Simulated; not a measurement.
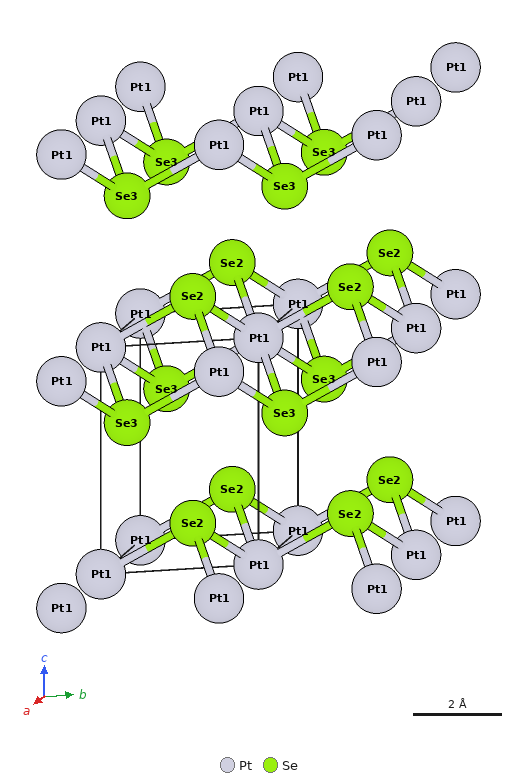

*The structure as given in the input (ball-and-stick view of the cell of the calculation, repeated 2 × 2 × 2, seen slightly off an axis; atoms are numbered from 1 in the order of the input). An atom can appear more than once, as a periodic image.*

Near neighbours in the periodic cell (some may lie outside the picture): Pt has 6 Se at 2.51 Å; Se has 3 Pt at 2.51 Å.

## PtSe2: single-point calculation

- system: PtSe2 (3 atoms in the cell)
- method: DFT, PBE, plane waves, PAW

The structure was built on a prototype by a generator. The geometry comes from this level: r2scan-rvv10.

## Input
```yaml
crystal:
  lattice:
    - [3.7286503718, 0.0, 0.0]
    - [-1.8643251859, 3.2291059439, 0.0]
    - [0.0, 0.0, 5.2771565663]
  atoms:
    - { symbol: Pt, position: [0.0, 0.0, 0.0] }
    - { symbol: Se, position: [0.3333333333, 0.6666666667, 0.2462188986] }
    - { symbol: Se, position: [0.6666666667, 0.3333333333, 0.7537811014] }
kpoints:
  mp_grid: { grid: [6, 6, 2] }
hamiltonian:
  xc: pbe
scf:
  occupations: { method: fermi_dirac, width: 0.02 }
output:
  optics:
    e_range: [0, 10]
    de: 0.2
    sigma: 0.25
    scissors: 0
    scheme: gaussian
    drude_damping: 0.02
    bands: { spectra_wanted_up_to: 10 }
    eta: 0.1
```

Hardware: 4 threads of Arm Neoverse V2, 24 GiB of memory available, shared host.

Command:
```bash
dft run input.yaml --threads 4 --pin off --max-ram 3686MiB --backend cpu --events-out ev --progress --plain --runs-dir out
```

## Output
```
Error: YAML parse error: error: line 25 column 5: unknown field `eta`, expected one of e_range, de, sigma, scheme, scissors, drude_damping, nscf_kmesh, kdotp_interpolation, bands, direct_gap_floor, off_mesh_gap_check, smearing_carriers
  --> <input>:25:5
   |
23 |     drude_damping: 0.02
24 |     bands: { spectra_wanted_up_to: 10 }
25 |     eta: 0.1
   |     ^ unknown field `eta`, expected one of e_range, de, sigma, scheme, scissors, drude_damping, nscf_kmesh, kdotp_interpolation, bands, direct_gap_floor, off_mesh_gap_check, smearing_carriers
26 | checkpoint: { write: ck, compress: false, write_wavefunctions: false,…
   |
```

## Outcome

```json
{"quantity": "outcome", "value": "refused by the program"}
{"quantity": "space group (tolerance 0.01 Å)", "value": "P-3m1 (164)"}
```

Some settings of this run were drawn to be unusual or wrong. The program refused the input: “YAML parse error: error: line 25 column 5: unknown field `eta`, expected one of e_range, de, sigma, scheme, scissors, drude_damping, nscf_kmesh, kdotp_interpolation, bands, direct_gap_floor, off_mesh_gap_check, smearing_carriers --> <input>:25:5 | 23 | drude_damping: 0.02 24 | bands: { spectra_wanted_up_to: 10 } 25 | …”

The run behind this (3 atoms in its input) lasted 0.02 s of wall time on 4 threads of Arm Neoverse V2. The machine was shared, and the program was a development build.
